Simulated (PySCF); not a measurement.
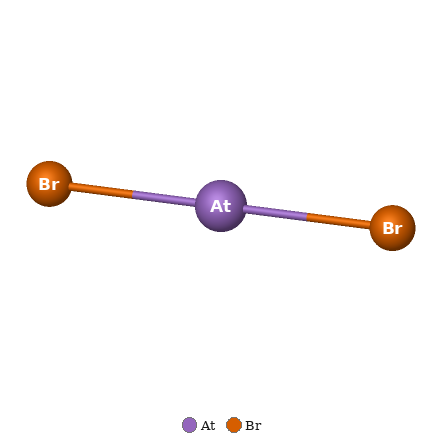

State: charge −1, singlet. Harmonic vibrations computed with RKS-based B3LYP, At def2-SVPD with ECP60, Br def2-SVPD; scalar-relativistic core potentials; density fitting (PySCF 2.14.0) at a stationary point of the same level.

**How many imaginary frequencies does it have?**

A minimum: no imaginary frequency, and the lowest mode lies at 59 cm⁻¹.

**List the wavenumbers.**

4 modes: 59, 59, 145, 154 cm⁻¹.

The PySCF run behind this (3 atoms in its input) needed 16 s of wall time on 4 threads (processor not recorded).
